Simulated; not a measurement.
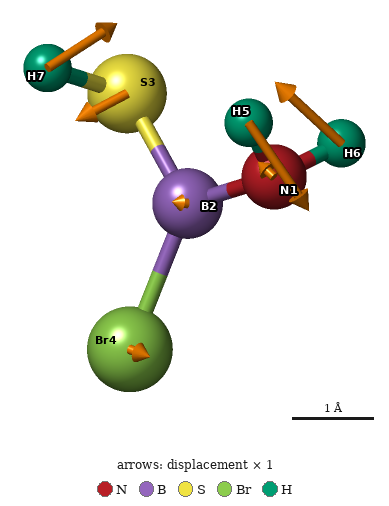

This is a relaxation of BNH₃SBr (coarse preliminary run). The starting structure is drawn; orange arrows show the displacements, at their true length. The two geometries are superimposed by the best rigid fit.

The picture is a ball-and-stick view, seen at a tilt.

Theory: RKS PBE-D4/def2-SVP.

The input:
```yaml
crystal:
  periodic: [false, false, false]
  atoms:
    - {symbol: N, position_ang: [-0.468500, 1.107800, -0.113700]}
    - {symbol: B, position_ang: [-0.382000, -0.364000, -0.160300]}
    - {symbol: S, position_ang: [0.751800, -1.232800, 1.023300]}
    - {symbol: Br, position_ang: [-1.352800, -1.417000, -1.489000]}
    - {symbol: H, position_ang: [0.439600, 1.544200, -0.287800]}
    - {symbol: H, position_ang: [-0.816400, 1.427600, 0.839700]}
    - {symbol: H, position_ang: [1.889500, -1.133800, 0.142100]}
basis:
  gaussian: {orbitals: def2-SVP}
hamiltonian: {xc: pbe, dispersion: d4}
relax: {f_tol: 0.03, max_steps: 250}
```

**Atoms of which element are displaced furthest, and by how much?**

Hydrogen: up to 1.37 Å, against 0.75 Å for sulfur.

**What happened in the run?**

The optimiser took 15 steps. H5 moves most after the best rigid fit: 1.37 Å. By element the largest moves are H 1.37 Å, S 0.75 Å, Br 0.32 Å, N 0.30 Å, B 0.22 Å. Among the contacts that change: S3–H7 1.442 → 1.365 Å, N1–B2 1.475 → 1.402 Å, N1–H6 1.064 → 1.019 Å, B2–S3 1.855 → 1.822 Å. Bond angles that change, for instance: B2–N1–H6 110.3° → 123.8°, B2–N1–H5 111.6° → 121.9°, N1–B2–S3 118.9° → 125.8°. Among other motions, groups turn about B2–S3 by about 90°. The run took about 27 core-seconds on a shared host.
